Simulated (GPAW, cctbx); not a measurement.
# Structure factors of CoSi by PBE, LDA, RPBE and r²SCAN

CoSi in the cubic space group P2₁3, with a = 4.437 Å. The same cell was run with PBE, LDA, RPBE and r²SCAN in GPAW, and the bars show how far three structure factors of the conventional cell lie from those by PBE. The cell and the atoms were relaxed with PBE first. The run is spin-polarised and started ferromagnetic. Core electrons are frozen as in free atoms, for r²SCAN as in those by PBE.

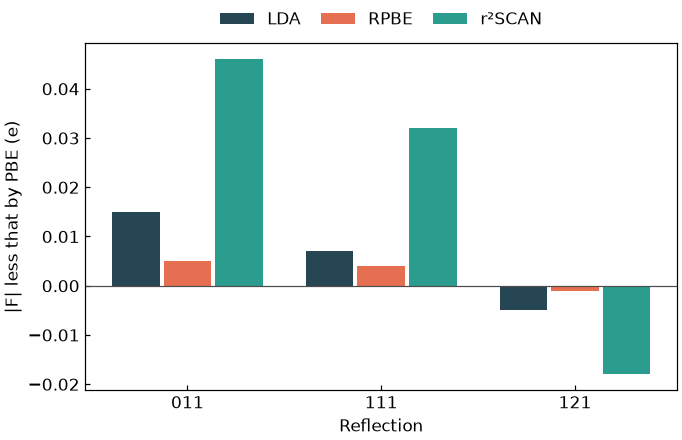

| functional | F(011) (e) | F(111) (e) | F(121) (e) |
| --- | --- | --- | --- |
| PBE | 24.591 | 32.666 | 48.667 |
| LDA | 24.606 | 32.673 | 48.662 |
| RPBE | 24.596 | 32.670 | 48.666 |
| r²SCAN | 24.637 | 32.698 | 48.649 |

The largest difference is 0.046 e, by r²SCAN on 011. For comparison, bonding itself changes |F| of 011 by 0.426 e with PBE, so the choice of functional is a small correction to it.

Unless a measurement is named, the values are calculated.

Measured cost of the runs behind these results (CoSi), on shared hosts:

| program | run | level | atoms | k-mesh | cutoff | hardware | runs | wall time |
| --- | --- | --- | --- | --- | --- | --- | --- | --- |
| GPAW | SCF and density | PBE, spin-polarised | 8 | 5×5×5 | 450 eV | 8 MPI ranks of Arm Neoverse N1 | 1 | 37 s |
| cctbx | structure factors | – | – | – | – | 1 thread of Arm Neoverse N1 | 4 | 0.53 to 0.7 s each |
| GPAW | SCF and density | LDA, spin-polarised | 8 | 5×5×5 | 450 eV | 8 MPI ranks of Arm Neoverse N1 | 1 | 64 s |
| GPAW | SCF and density | RPBE, spin-polarised | 8 | 5×5×5 | 450 eV | 8 MPI ranks of Arm Neoverse N1 | 1 | 65 s |
| GPAW | SCF and density | r2SCAN, spin-polarised | 8 | 5×5×5 | 450 eV | 8 MPI ranks of Arm Neoverse N1 | 1 | 2.9 min |

Each time is that of one step. Some steps read the files of earlier runs, which need not all be listed here.
